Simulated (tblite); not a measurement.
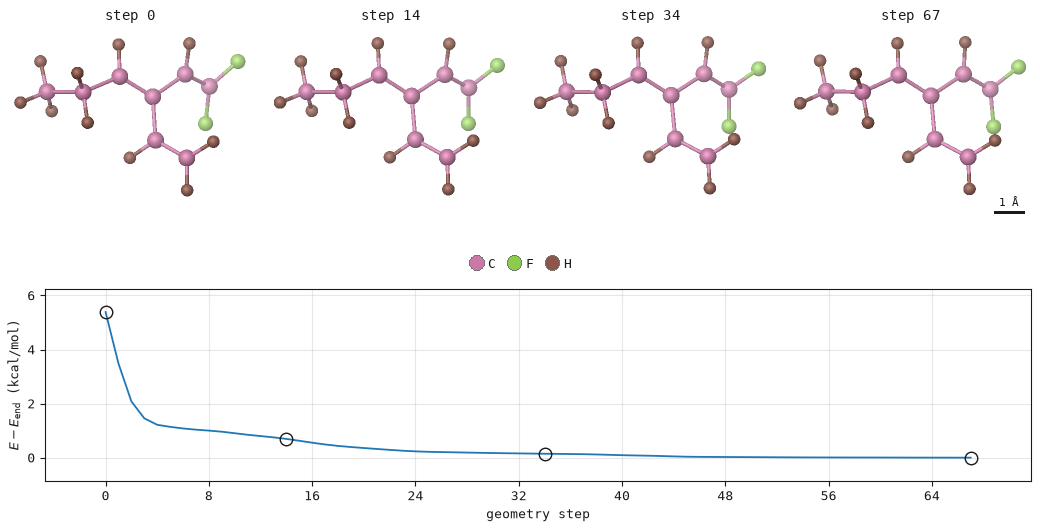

Frames of a relaxation of C8H10F2, marked on the history of the run. Style: ball-and-stick. Shown at a tilt.

Computed with GFN2-xTB geometry optimisation, gas phase in tblite 0.8.0. 

Question: What happens along the run?

Answer: The energy falls by 5.39 kcal/mol in 67 geometry steps. An F atom moves most after the best rigid fit: 0.39 Å. Largest moves by element: F 0.39 Å, H 0.26 Å, C 0.17 Å. Some distances before and after: C–F 1.361 → 1.327 Å, C–C 1.511 → 1.531 Å, C–H 1.097 → 1.080 Å, C–H 1.105 → 1.093 Å. Among the angles between lasting bonds that change: F–C–F 118.9° → 108.8°, C–C–F 120.9° → 128.1°, C–C–C 122.1° → 119.0°. The run took 0.4 s on 1 thread of Arm Neoverse V2 (shared host). From step 0 to 14: an F atom moves most (0.13 Å), energy −4.69 kcal/mol. From step 14 to 34: an F atom moves most (0.18 Å), energy −0.55 kcal/mol. From step 34 to 67: an F atom moves most (0.18 Å), energy −0.15 kcal/mol.

| step | E − E(0), kcal/mol |
| --- | --- |
| 0 | 0.00 |
| 1 | -1.91 |
| 2 | -3.31 |
| 3 | -3.93 |
| 4 | -4.17 |
| 5 | -4.25 |
| 6 | -4.30 |
| 7 | -4.35 |
| 8 | -4.38 |
| 9 | -4.43 |
| 10 | -4.48 |
| 13 | -4.63 |
| 16 | -4.83 |
| 19 | -4.99 |
| 22 | -5.10 |
| 25 | -5.17 |
| 28 | -5.20 |
| 31 | -5.22 |
| 34 | -5.24 |
| 37 | -5.26 |
| 40 | -5.29 |
| 43 | -5.32 |
| 46 | -5.36 |
| 49 | -5.36 |
| 52 | -5.37 |
| 55 | -5.38 |
| 58 | -5.38 |
| 61 | -5.38 |
| 64 | -5.38 |
| 67 | -5.39 |
